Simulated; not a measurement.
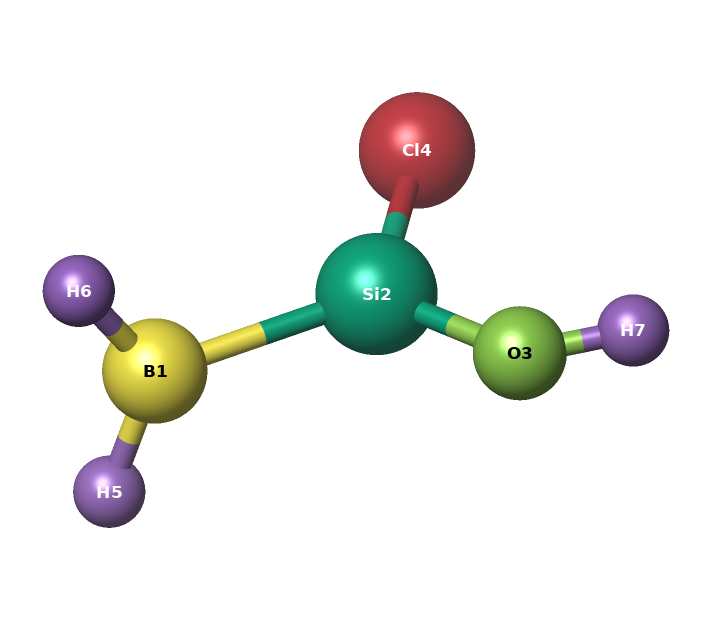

Numbered structure. The species has charge +1 and is a spin singlet. The geometry was computed by an optimisation with PBE0-D4/def2-TZVP. No frequency run is at hand to confirm it as a minimum.

List the bonds and their lengths.

```csv
bond,length (Å),order
B1–Si2,2.013,single
B1–H5,1.187,single
B1–H6,1.187,single
Si2–O3,1.573,single
Si2–Cl4,1.968,single
O3–H7,0.965,single
```

Timing: the PBE0-D4/def2-TZVP relaxation behind this (7 atoms in its input) needed 54 s of wall time on 2 threads of Intel Xeon Platinum 8259CL. The host was shared, and the program was a development build.
